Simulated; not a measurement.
# FH3SeSi: molecular dynamics

The plan is to follow the molecule's vibrations and see whether its bonds hold. The start is relaxed first. Runs: 100 steps of 0.25 fs under a Langevin thermostat at 500 K; 100 steps of 0.25 fs under a Langevin thermostat at 1000 K; 100 steps of 0.5 fs under a Langevin thermostat at 1000 K. SMILES of the start: F[SiH2][SeH].

Method: RKS PBE0/def2-SVP.

### 1 Starting point

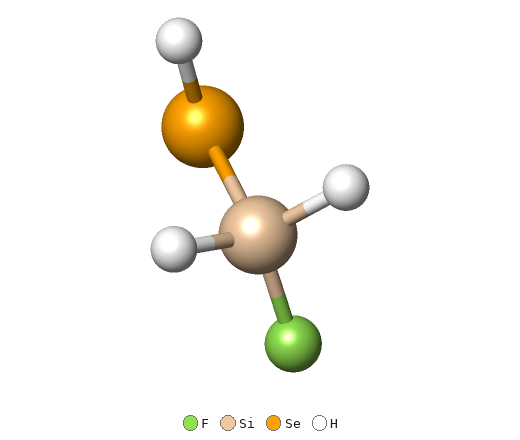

Start, viewed from a free direction; fluorine green, silicon light orange, selenium orange, hydrogen white.

Coordinates:

```xyz
6

F    -1.9404    0.5205   -0.4063
Si   -0.4057   -0.0073   -0.3909
Se    0.4865    0.4133    1.6402
H    -0.3220   -1.4421   -0.6474
H     0.3852    0.6714   -1.4466
H     1.8385   -0.2198    1.2048
```

### 2 Preparing the start

input.yaml reads:

```yaml
crystal:
  periodic: [false, false, false]
  atoms:
    - { symbol: F, position_ang: [-1.9404, 0.5205, -0.4063] }
    - { symbol: Si, position_ang: [-0.4057, -0.0073, -0.3909] }
    - { symbol: Se, position_ang: [0.4865, 0.4133, 1.6402] }
    - { symbol: H, position_ang: [-0.322, -1.4421, -0.6474] }
    - { symbol: H, position_ang: [0.3852, 0.6714, -1.4466] }
    - { symbol: H, position_ang: [1.8385, -0.2198, 1.2048] }
basis:
  gaussian: { orbitals: def2-SVP }
hamiltonian:
  xc: pbe0
relax:
  f_tol: 0.02
  max_steps: 40
scf:
  lower_state_search: "off"
```

Run with:

```bash
$ dft run input.yaml --threads 1 --pin off --max-ram 2048MiB --backend cpu --events-out ev --progress --plain --runs-dir out
```

Standard output (excerpt; [...] marks lines left out):

```text
Warning: RAYON_NUM_THREADS=1 ignored (pool sized by the plan → 1); use --threads N
[...]
Functional definition: PBE0
[...]
801 factors; integrals over basis functions are off by at most 5.6e-4 eV
[...]
mean field -75968.52975337 eV, -2791.7919751175 hartree, gradient 9.4e-6 eV, S^2 0.000000; 0 other end points of the search recorded, 0 dependent functions left out
[...]
reference -75968.52977433 eV, -2791.7919758875 hartree; 30, 30 occupied and 49, 49 virtual orbitals, 801 factors
relax step   1: F+E_penalty+E_count = -75968.52975337 eV  Δ(F+E_penalty+E_count) = +0.000e0 eV  max|allowed force component| = 1.334e0 eV/Å  Δτ_max = 0.0000 Å  (13 SCF iters, accepted)
[...]
relax step   3: F+E_penalty+E_count = -75968.63562125 eV  Δ(F+E_penalty+E_count) = -4.455e-2 eV  max|allowed force component| = 1.881e-1 eV/Å  Δτ_max = 0.0874 Å  (18 SCF iters, accepted)
[...]
relax step   5: F+E_penalty+E_count = -75968.63815161 eV  Δ(F+E_penalty+E_count) = -1.023e-3 eV  max|allowed force component| = 3.423e-2 eV/Å  Δτ_max = 0.0081 Å  (13 SCF iters, accepted)
[...]
relax step   7: F+E_penalty+E_count = -75968.63784328 eV  Δ(F+E_penalty+E_count) = +4.964e-4 eV  max|allowed force component| = 1.803e-1 eV/Å  Δτ_max = 0.1021 Å  (18 SCF iters, rejected (line search))
[...]
relax step   9: F+E_penalty+E_count = -75968.63703631 eV  Δ(F+E_penalty+E_count) = +1.650e-3 eV  max|allowed force component| = 2.824e-1 eV/Å  Δτ_max = 0.0977 Å  (18 SCF iters, rejected (line search))
[...]
relax step  10: F+E_penalty+E_count = -75968.63895107 eV  Δ(F+E_penalty+E_count) = -2.647e-4 eV  max|allowed force component| = 3.731e-2 eV/Å  Δτ_max = 0.0241 Å  (19 SCF iters, accepted)
[...]
relax step  11: F+E_penalty+E_count = -75968.63963057 eV  Δ(F+E_penalty+E_count) = -6.795e-4 eV  max|allowed force component| = 9.531e-2 eV/Å  Δτ_max = 0.0491 Å  (18 SCF iters, accepted)
[...]
801 factors; integrals over basis functions are off by at most 6.5e-4 eV
```

### 3 The output, continued: start relaxed

The log, continued (excerpt; [...] marks lines left out):

```text
mean field -75968.63985461 eV, -2791.7960212635 hartree, gradient 1.4e-6 eV, S^2 0.000000; 0 other end points of the search recorded, 0 dependent functions left out
[...]
reference -75968.63987555 eV, -2791.7960220329 hartree; 30, 30 occupied and 49, 49 virtual orbitals, 801 factors
relax step  12: F+E_penalty+E_count = -75968.63985461 eV  Δ(F+E_penalty+E_count) = -2.240e-4 eV  max|allowed force component| = 2.347e-1 eV/Å  Δτ_max = 0.0749 Å  (18 SCF iters, accepted)
[...]
relax step  14: F+E_penalty+E_count = -75968.65057830 eV  Δ(F+E_penalty+E_count) = -8.686e-3 eV  max|allowed force component| = 6.793e-2 eV/Å  Δτ_max = 0.1688 Å  (18 SCF iters, accepted)
[...]
relax step  16: F+E_penalty+E_count = -75968.68523574 eV  Δ(F+E_penalty+E_count) = -3.451e-2 eV  max|allowed force component| = 1.558e-1 eV/Å  Δτ_max = 0.1990 Å  (19 SCF iters, accepted)
[...]
relax step  20: F+E_penalty+E_count = -75968.74458991 eV  Δ(F+E_penalty+E_count) = -8.100e-4 eV  max|allowed force component| = 8.266e-3 eV/Å  Δτ_max = 0.0198 Å  (20 SCF iters, accepted)
Total energy: -75968.74461072 eV, -2791.7998709796 hartree
Atom 0 at    -1.808240     0.173687    -0.063193 Å, force    -0.002892     0.002909     0.002193 eV/Å
Atom 1 at    -0.251694     0.039790    -0.507814 Å, force     0.000104    -0.008266    -0.002499 eV/Å
Atom 2 at     1.169179     0.688859     1.128248 Å, force     0.004141     0.006882     0.002530 eV/Å
Atom 3 at    -0.030223    -1.386014    -0.862040 Å, force     0.000115    -0.002077    -0.003913 eV/Å
Atom 4 at    -0.008274     0.967503    -1.641713 Å, force    -0.000669     0.003552    -0.002961 eV/Å
Atom 5 at     0.971352    -0.547825     1.900312 Å, force    -0.000800    -0.003000     0.004651 eV/Å
Dipole moment:     0.190563    -0.180832    -0.070424 e Å
Checks for a lower state left out: stability, starts, cluster_reference, orbital_swaps, neighbouring_geometries, increment
```

It took 42 s on 1 thread of Arm Neoverse V1, shared host; peak memory 0.14 GiB.

The steps of the relaxation:

| step | energy from step 1 (eV) | largest force component (eV/Å) |
| --- | --- | --- |
| 1 | 0.0000 | 1.3336 |
| 2 | -0.0613 | 0.4391 |
| 3 | -0.1059 | 0.1881 |
| 4 | -0.1074 | 0.2147 |
| 5 | -0.1084 | 0.0342 |
| 6 | -0.1086 | 0.0160 |
| 7x | -0.1081 | 0.1803 |
| 8 | -0.1089 | 0.0299 |
| 9x | -0.1073 | 0.2824 |
| 10 | -0.1092 | 0.0373 |
| 11 | -0.1099 | 0.0953 |
| 12 | -0.1101 | 0.2347 |
| 13 | -0.1121 | 0.1563 |
| 14 | -0.1208 | 0.0679 |
| 15 | -0.1210 | 0.4625 |
| 16 | -0.1555 | 0.1558 |
| 17 | -0.1838 | 0.2352 |
| 18 | -0.2035 | 0.2969 |
| 19 | -0.2140 | 0.0542 |
| 20 | -0.2148 | 0.0083 |

Step 1 is the start. 2 steps were tried and not accepted (7, 9; marked x where the table lists them).

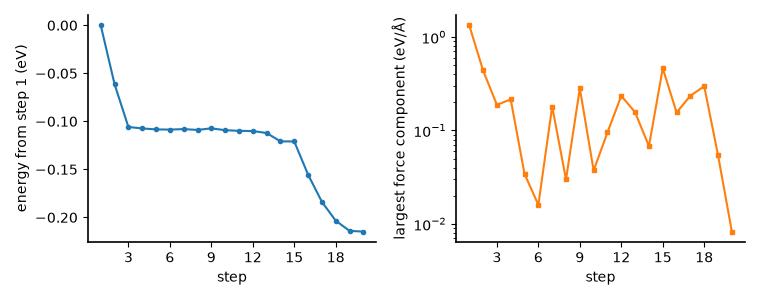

Energy and largest force along the relaxation.

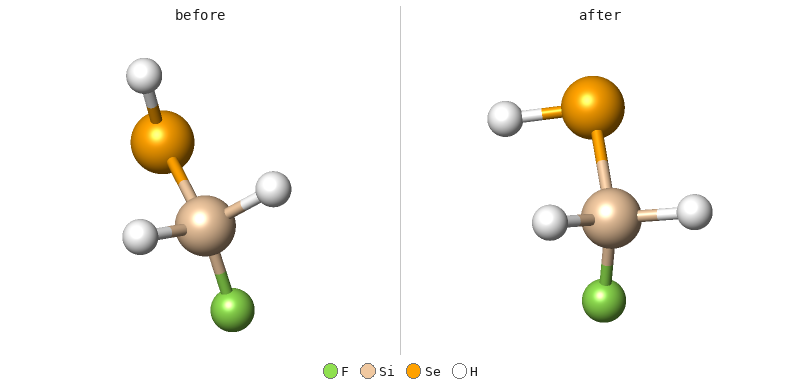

Before and after, at one scale.

After: Bond lengths: F1–Si2 1.624 Å, Si2–Se3 2.262 Å, Si2–H4 1.486 Å, Si2–H5 1.485 Å, Se3–H6 1.471 Å. Angles: F1–Si2–Se3 112.4°, F1–Si2–H4 106.7°, F1–Si2–H5 108.3°, Se3–Si2–H4 110.7°, Se3–Si2–H5 105.7°, H4–Si2–H5 113.1°, Si2–Se3–H6 93.1°.

### 4 Run 1

100 steps of 0.25 fs under a Langevin thermostat at 500 K, from the relaxed start.

input.yaml reads:

```yaml
crystal:
  periodic: [false, false, false]
  atoms:
    - { symbol: F, position_ang: [-1.80824, 0.173687, -0.063193] }
    - { symbol: Si, position_ang: [-0.251694, 0.03979, -0.507814] }
    - { symbol: Se, position_ang: [1.169179, 0.688859, 1.128248] }
    - { symbol: H, position_ang: [-0.030223, -1.386014, -0.86204] }
    - { symbol: H, position_ang: [-0.008274, 0.967503, -1.641713] }
    - { symbol: H, position_ang: [0.971352, -0.547825, 1.900312] }
basis:
  gaussian: { orbitals: def2-SVP }
hamiltonian:
  xc: pbe0
md:
  timestep: 0.25
  n_steps: 100
  ensemble: nvt_langevin
  temperature: 500.0
  initial_velocities: maxwell_boltzmann
  seed: 208581
  friction: 0.005
scf:
  lower_state_search: "off"
```

Run with:

```bash
$ dft run input.yaml --threads 1 --pin off --max-ram 2048MiB --backend cpu --events-out ev --progress --plain --runs-dir out
```

Standard output (excerpt; [...] marks lines left out):

```text
Warning: RAYON_NUM_THREADS=1 ignored (pool sized by the plan → 1); use --threads N
[...]
[... 1 set-up line as earlier in the session ...]
[...]
801 factors; integrals over basis functions are off by at most 4.0e-4 eV
[...]
mean field -75968.74460233 eV, -2791.7998706712 hartree, gradient 1.6e-6 eV, S^2 0.000000; 0 other end points of the search recorded, 0 dependent functions left out
[...]
reference -75968.74462314 eV, -2791.7998714357 hartree; 30, 30 occupied and 49, 49 virtual orbitals, 801 factors
md step     0: t =     0.00 fs  T =   416.7 K  F+E_penalty+E_count = -75968.74460233 eV  E_kin = 0.323150 eV  (13 SCF iters)
[...]
md step    12: t =     3.00 fs  T =   228.2 K  F+E_penalty+E_count = -75968.61234306 eV  E_kin = 0.176982 eV  (14 SCF iters)
[...]
md step    24: t =     6.00 fs  T =   237.5 K  F+E_penalty+E_count = -75968.61802074 eV  E_kin = 0.184232 eV  (14 SCF iters)
[...]
md step    36: t =     9.00 fs  T =   214.8 K  F+E_penalty+E_count = -75968.64104570 eV  E_kin = 0.166554 eV  (20 SCF iters)
[...]
md step    48: t =    12.00 fs  T =   181.8 K  F+E_penalty+E_count = -75968.59793604 eV  E_kin = 0.141009 eV  (14 SCF iters)
md step    49: t =    12.25 fs  T =   193.8 K  F+E_penalty+E_count = -75968.60995059 eV  E_kin = 0.150310 eV  (14 SCF iters)
```

### 5 The log goes on: dynamics from the start

The log, continued (excerpt; [...] marks lines left out):

```text
md step    50: t =    12.50 fs  T =   222.3 K  F+E_penalty+E_count = -75968.62265159 eV  E_kin = 0.172411 eV  (20 SCF iters)
[...]
md step    62: t =    15.50 fs  T =   260.6 K  F+E_penalty+E_count = -75968.64594989 eV  E_kin = 0.202075 eV  (20 SCF iters)
[...]
md step    74: t =    18.50 fs  T =   204.0 K  F+E_penalty+E_count = -75968.58546723 eV  E_kin = 0.158228 eV  (14 SCF iters)
[...]
md step    86: t =    21.50 fs  T =   372.1 K  F+E_penalty+E_count = -75968.68554224 eV  E_kin = 0.288559 eV  (20 SCF iters)
[...]
md step    98: t =    24.50 fs  T =   261.3 K  F+E_penalty+E_count = -75968.60425188 eV  E_kin = 0.202692 eV  (14 SCF iters)
[...]
md step    99: t =    24.75 fs  T =   267.4 K  F+E_penalty+E_count = -75968.60176356 eV  E_kin = 0.207419 eV  (14 SCF iters)
[...]
md step   100: t =    25.00 fs  T =   274.9 K  F+E_penalty+E_count = -75968.60171872 eV  E_kin = 0.213230 eV  (14 SCF iters)
Total energy: -75968.60173968 eV, -2791.7946205656 hartree
Atom 0 at    -1.744708     0.199957    -0.067605 Å, force    -0.555825     0.118735     0.118270 eV/Å
Atom 1 at    -0.219382     0.000610    -0.533294 Å, force     0.715734    -0.485295     0.638583 eV/Å
Atom 2 at     1.201378     0.678303     1.138380 Å, force     0.800020     0.777858    -1.569608 eV/Å
Atom 3 at    -0.077473    -1.461159    -0.854732 Å, force    -0.009759     0.325777    -0.019618 eV/Å
Atom 4 at     0.107811     0.911378    -1.623026 Å, force     0.067244     0.191169    -0.564469 eV/Å
Atom 5 at     0.423852     0.070524     2.128162 Å, force    -1.017415    -0.928243     1.396842 eV/Å
Dipole moment:     0.076755    -0.144005    -0.096662 e Å
Checks for a lower state left out: stability, starts, cluster_reference, orbital_swaps, neighbouring_geometries, increment
```

Run time: 3.2 min. Hardware: 1 thread of Arm Neoverse V1, shared host; peak memory 0.14 GiB.

### 6 Frames and traces

The trajectory, every 6 steps (energies from step 0):

```
time (fs)  T (K)  potential energy change (meV/atom)
      0.0    417                                 0.0
      1.5    362                                 7.9
      3.0    228                                22.0
      4.5    166                                27.8
      6.0    238                                21.1
      7.5    287                                12.4
      9.0    215                                17.3
     10.5    131                                28.2
     12.0    182                                24.4
     13.5    279                                13.4
     15.0    271                                13.7
     16.5    205                                23.3
     18.0    200                                27.9
     19.5    261                                20.4
     21.0    372                                10.8
     22.5    364                                12.1
     24.0    286                                21.3
     25.0    275                                23.8
```

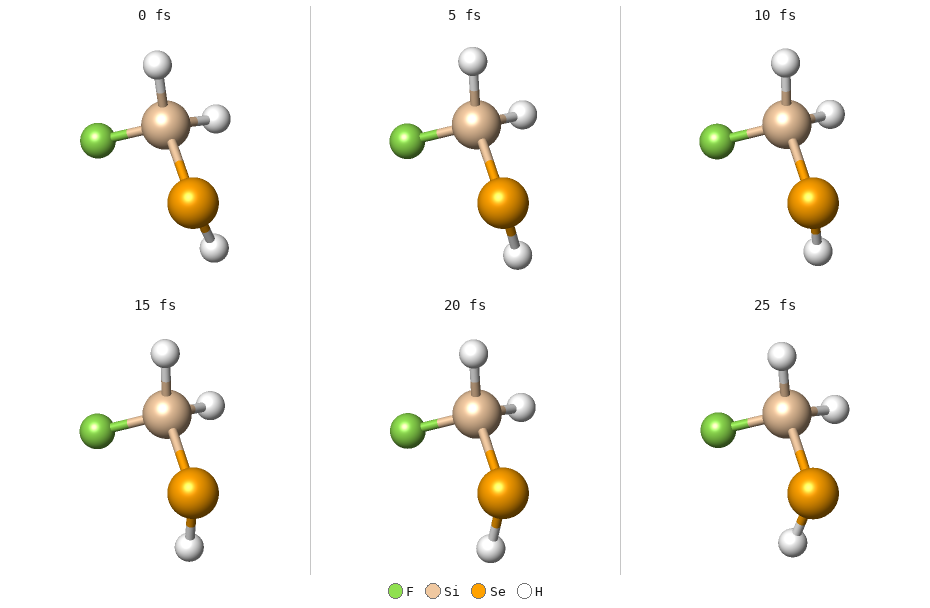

The system at six times, viewed from a free direction. Sticks join atoms within a bonding distance in each frame.

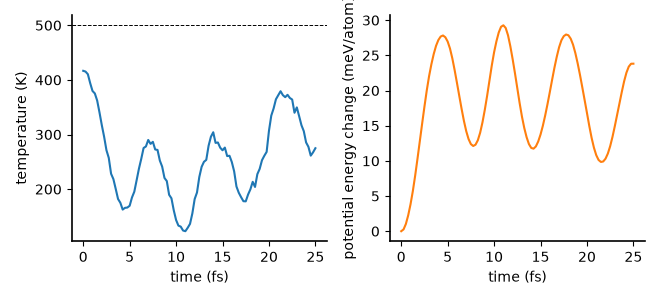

Time series of the run, each on its own scale. The dashed line is the set temperature.

### 7 Snapshots as a file

Positions (Å) and forces (eV/Å):

```xyz
6
time_fs=3.0 T=228 dE=0.1323
F    -1.818    0.178   -0.054    0.603    0.071   -0.206
Si   -0.246    0.037   -0.514   -0.527    0.217   -0.307
Se    1.170    0.691    1.128   -0.318   -1.446    0.947
H    -0.094   -1.381   -0.918    0.112   -0.111    0.106
H     0.042    0.931   -1.706   -0.158   -0.168    0.519
H     0.884   -0.575    2.023    0.289    1.437   -1.059
6
time_fs=6.2 T=256 dE=0.1155
F    -1.821    0.182   -0.049    0.901    0.139   -0.314
Si   -0.241    0.033   -0.521   -0.834    0.065   -0.342
Se    1.169    0.691    1.127   -0.311   -1.034    0.645
H    -0.152   -1.389   -0.950    0.201   -0.066    0.214
H     0.081    0.884   -1.739   -0.215   -0.087    0.620
H     0.812   -0.487    2.055    0.260    0.984   -0.823
6
time_fs=9.5 T=183 dE=0.1284
F    -1.820    0.183   -0.045    1.036    0.188   -0.358
Si   -0.238    0.028   -0.527   -1.142   -0.237    0.338
Se    1.170    0.690    1.128    0.392    1.063   -1.218
H    -0.192   -1.391   -0.953    0.276   -0.195    0.204
H     0.095    0.840   -1.718   -0.072    0.352    0.037
H     0.759   -0.320    2.020   -0.490   -1.171    0.998
6
time_fs=12.5 T=222 dE=0.1220
F    -1.813    0.186   -0.044    0.995    0.207   -0.357
Si   -0.234    0.021   -0.530   -1.195   -0.474    0.752
Se    1.173    0.689    1.128    0.363    0.813   -1.130
H    -0.210   -1.406   -0.939    0.303   -0.121    0.172
H     0.108    0.833   -1.693    0.019    0.523   -0.322
H     0.684   -0.256    2.063   -0.486   -0.947    0.886
6
time_fs=15.5 T=261 dE=0.0987
F    -1.800    0.188   -0.048    0.708    0.209   -0.289
Si   -0.233    0.014   -0.532   -0.683   -0.206    0.240
Se    1.179    0.689    1.129   -0.600   -0.818    0.545
H    -0.208   -1.433   -0.923    0.284    0.172    0.138
H     0.129    0.882   -1.696   -0.158   -0.022    0.187
H     0.572   -0.254    2.173    0.449    0.665   -0.820
6
time_fs=18.8 T=227 dE=0.1519
F    -1.785    0.190   -0.054    0.384    0.201   -0.203
Si   -0.230    0.006   -0.534   -0.167    0.377   -0.024
Se    1.185    0.686    1.131   -0.910   -1.028    0.893
H    -0.193   -1.439   -0.898    0.257    0.083    0.005
H     0.148    0.934   -1.690   -0.292   -0.485    0.509
H     0.492   -0.190    2.225    0.728    0.852   -1.179
6
time_fs=22.0 T=373 dE=0.0619
F    -1.765    0.194   -0.061   -0.060    0.168   -0.065
Si   -0.225    0.002   -0.535    0.293    0.255    0.267
Se    1.194    0.681    1.134   -0.023    0.120   -0.542
H    -0.143   -1.445   -0.874    0.152    0.061   -0.063
H     0.139    0.938   -1.653   -0.176   -0.306    0.103
H     0.471   -0.041    2.167   -0.187   -0.299    0.300
6
time_fs=25.0 T=275 dE=0.1429
F    -1.745    0.200   -0.068   -0.556    0.119    0.118
Si   -0.219    0.001   -0.533    0.716   -0.485    0.639
Se    1.201    0.678    1.138    0.800    0.778   -1.570
H    -0.077   -1.461   -0.855   -0.010    0.326   -0.020
H     0.108    0.911   -1.623    0.067    0.191   -0.565
H     0.424    0.070    2.128   -1.017   -0.928    1.397
```

Reading of run 1. Against a set 500 K the second half averages 278 K with a spread of 58 K; 18 meV/atom has gone into potential energy, and a thermostat that acts over some 200 fs has not made it up in 25 fs. The bonding pattern survives the run.

### 8 Run 2

100 steps of 0.25 fs under a Langevin thermostat at 1000 K, starting from the last frame of an earlier run, with new velocities.

input.yaml reads:

```yaml
crystal:
  periodic: [false, false, false]
  atoms:
    - { symbol: F, position_ang: [-1.744708, 0.199957, -0.067605] }
    - { symbol: Si, position_ang: [-0.219382, 0.00061, -0.533294] }
    - { symbol: Se, position_ang: [1.201378, 0.678303, 1.13838] }
    - { symbol: H, position_ang: [-0.077473, -1.461159, -0.854732] }
    - { symbol: H, position_ang: [0.107811, 0.911378, -1.623026] }
    - { symbol: H, position_ang: [0.423852, 0.070524, 2.128162] }
basis:
  gaussian: { orbitals: def2-SVP }
hamiltonian:
  xc: pbe0
md:
  timestep: 0.25
  n_steps: 100
  ensemble: nvt_langevin
  temperature: 1000.0
  initial_velocities: maxwell_boltzmann
  seed: 929498
  friction: 1.0
scf:
  lower_state_search: "off"
```

Run with:

```bash
$ dft run input.yaml --threads 1 --pin off --max-ram 2048MiB --backend cpu --events-out ev --progress --plain --runs-dir out
```

Standard output (excerpt; [...] marks lines left out):

```text
Warning: RAYON_NUM_THREADS=1 ignored (pool sized by the plan → 1); use --threads N
[...]
[... 1 set-up line as earlier in the session ...]
[...]
802 factors; integrals over basis functions are off by at most 3.8e-4 eV
[...]
mean field -75968.60173413 eV, -2791.7946203615 hartree, gradient 1.6e-6 eV, S^2 0.000000; 0 other end points of the search recorded, 0 dependent functions left out
[...]
reference -75968.60175497 eV, -2791.7946211273 hartree; 30, 30 occupied and 49, 49 virtual orbitals, 802 factors
md step     0: t =     0.00 fs  T =   833.3 K  F+E_penalty+E_count = -75968.60173413 eV  E_kin = 0.646300 eV  (13 SCF iters)
[...]
md step    12: t =     3.00 fs  T =   923.1 K  F+E_penalty+E_count = -75968.62425415 eV  E_kin = 0.715951 eV  (14 SCF iters)
[...]
md step    24: t =     6.00 fs  T =   868.7 K  F+E_penalty+E_count = -75968.63878107 eV  E_kin = 0.673731 eV  (14 SCF iters)
[...]
md step    36: t =     9.00 fs  T =   714.5 K  F+E_penalty+E_count = -75968.53419654 eV  E_kin = 0.554136 eV  (13 SCF iters)
[...]
md step    48: t =    12.00 fs  T =   831.6 K  F+E_penalty+E_count = -75968.46580722 eV  E_kin = 0.644925 eV  (14 SCF iters)
md step    49: t =    12.25 fs  T =   507.0 K  F+E_penalty+E_count = -75968.45766388 eV  E_kin = 0.393201 eV  (13 SCF iters)
```

### 9 The log goes on: dynamics from the last frame of an earlier run

The log, continued (excerpt; [...] marks lines left out):

```text
md step    50: t =    12.50 fs  T =   471.2 K  F+E_penalty+E_count = -75968.44903065 eV  E_kin = 0.365471 eV  (14 SCF iters)
[...]
md step    62: t =    15.50 fs  T =  1065.2 K  F+E_penalty+E_count = -75968.37784229 eV  E_kin = 0.826111 eV  (14 SCF iters)
[...]
md step    74: t =    18.50 fs  T =   568.7 K  F+E_penalty+E_count = -75968.48720686 eV  E_kin = 0.441039 eV  (14 SCF iters)
[...]
md step    86: t =    21.50 fs  T =   868.6 K  F+E_penalty+E_count = -75968.28729189 eV  E_kin = 0.673647 eV  (20 SCF iters)
[...]
md step    98: t =    24.50 fs  T =   816.2 K  F+E_penalty+E_count = -75968.32883879 eV  E_kin = 0.633003 eV  (21 SCF iters)
[...]
md step    99: t =    24.75 fs  T =   824.4 K  F+E_penalty+E_count = -75968.34011663 eV  E_kin = 0.639361 eV  (14 SCF iters)
[...]
md step   100: t =    25.00 fs  T =   977.6 K  F+E_penalty+E_count = -75968.35488140 eV  E_kin = 0.758218 eV  (14 SCF iters)
Total energy: -75968.35490200 eV, -2791.7855494482 hartree
Atom 0 at    -1.717276     0.197937    -0.069545 Å, force    -0.494480     0.054323     0.185882 eV/Å
Atom 1 at    -0.188989    -0.021575    -0.546768 Å, force     0.000499     0.378227     1.110330 eV/Å
Atom 2 at     1.232598     0.699621     1.114369 Å, force    -0.484785    -0.682905     0.207981 eV/Å
Atom 3 at    -0.247271    -1.494758    -0.889115 Å, force     0.545823     0.578222    -0.274656 eV/Å
Atom 4 at     0.120425     1.175779    -1.349691 Å, force     0.103829    -0.434669    -1.059141 eV/Å
Atom 5 at     0.499822    -0.053514     2.169635 Å, force     0.329113     0.106801    -0.170396 eV/Å
Dipole moment:     0.125192    -0.215336    -0.161197 e Å
Checks for a lower state left out: stability, starts, cluster_reference, orbital_swaps, neighbouring_geometries, increment
```

It took 3.2 min on 1 thread of Arm Neoverse V1, shared host; peak memory 0.14 GiB.

[end of part 1 of 2]
